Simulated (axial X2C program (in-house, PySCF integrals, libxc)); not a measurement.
DbGe: relativistic diatomic calculation

- system: DbGe, single determinant with M_S = 3/2 and |Λ| = 3.
- method: HF, spin-free X2C-1e, Db dyall-v2z, Ge dyall-v2z (cores contracted) (axial X2C program (in-house, PySCF integrals, libxc))

Results in brief:

- outcome: converged
- bond length rₑ: 2.517 Å
- ωₑ: 220.2 cm⁻¹
- energy at the minimum: −41607.22439 hartree
- depth below the fragments: 0.71 eV
- largest ⟨S²⟩ along the curve: 4.65
- hardware: 1 CPU thread, shared host
- wall time: 15 s

Remarks:

Hartree–Fock lacks correlation, so it usually binds too weakly. ⟨S²⟩ reaches 4.65 where a pure state of this multiplicity has 3.75, so the determinant is spin-contaminated. Limits: 8 of the 10 points asked for were kept.

Input:
```
{"zs": [105, 32], "q": 0, "bas": ["dyall-v2z", "dyall-v2z"], "levels": ["PBE0", "HF", "PBE", "PBEsol"], "cc": false, "r0": 2.7, "npts": 10, "nst": 2, "ntry": 6}
```

The line is the task of a batch: nuclear charges, charge, bases, the levels to run, a first guess of the distance and further settings. This report covers HF without spin-orbit coupling. The log is that of the reference distance 2.446 Å.

Launched within a batch (the task file carries these settings):
```bash
python <driver script> task.json out
```

The program's output:
```
spin-free X2C-1e  HF
basis functions 216  fitting functions 1276  grid points 5802
iter        total energy     max residual
   1     -41607.148118788     1.79e+00
   2     -41607.212019898     1.12e-02
   3     -41607.215598226     8.95e-03
   4     -41607.217459494     3.74e-03
   5     -41607.218814643     3.81e-03
   6     -41607.219690942     3.08e-03
   7     -41607.221879035     2.83e-03
   8     -41607.222786115     1.32e-03
   9     -41607.223056061     1.16e-03
  10     -41607.223175619     7.07e-04
  11     -41607.223271530     3.74e-04
  12     -41607.223318426     1.46e-04
  13     -41607.223324504     9.17e-05
  14     -41607.223325812     4.53e-05
  15     -41607.223326059     2.95e-05
  16     -41607.223326158     1.46e-05
  17     -41607.223326187     8.94e-06
  18     -41607.223326194     5.46e-06
  19     -41607.223326198     4.03e-06
  20     -41607.223326200     2.04e-06
  21     -41607.223326201     6.21e-07
converged
one-electron -57749.38167835  Coulomb 16110.85166240  exact exchange -695.60885754  xc functional 0.00000000  nuclear repulsion 726.91554730
```

The points of the curve:

| R (Å) | E (hartree) | dipole (D; origin at the first atom, positive when the second is positive) | highest filled (eV) | lowest empty (eV) |
| --- | --- | --- | --- | --- |
| 2.226 | −41607.198283 | −2.41 | −6.74 | 0.39 |
| 2.299 | −41607.211493 | −2.48 | −6.60 | 0.44 |
| 2.373 | −41607.219387 | −2.51 | −6.52 | 0.40 |
| 2.446 | −41607.223326 | −2.48 | −6.49 | 0.34 |
| 2.532 | −41607.224352 | −2.38 | −6.51 | 0.28 |
| 2.617 | −41607.222767 | −2.22 | −6.57 | 0.21 |
| 2.727 | −41607.218423 | −1.94 | −6.69 | 0.15 |
| 2.862 | −41607.211562 | −1.36 | −6.80 | 0.13 |

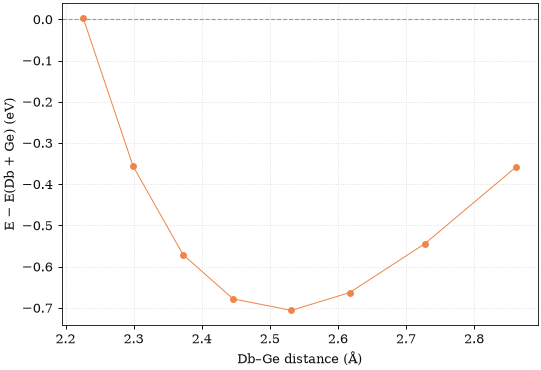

Energy at 8 bond lengths, for one set of occupations held fixed; the line joins the points. A polynomial of degree 6 through 8 points gives rₑ = 2.517 Å, ωₑ = 220.2 cm⁻¹, ωₑxₑ = 0.84 cm⁻¹ and Bₑ = 0.04593 cm⁻¹. The minimum lies 0.71 eV below Db + Ge, each computed as one determinant at the same level.

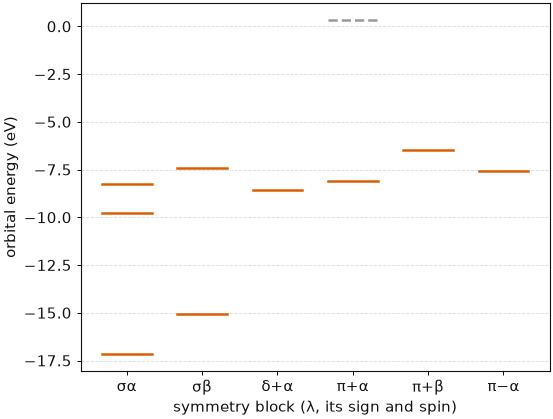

Orbital energies near the frontier at 2.45 Å, filled (solid) and empty (dashed); a label such as π−α means λ = −1 and α spin. The highest filled orbital (π+β; 68 % Ge p, 20 % Db d) lies at −6.49 eV, the lowest empty one (π+α; 68 % Db p, 21 % Db d) at 0.34 eV.
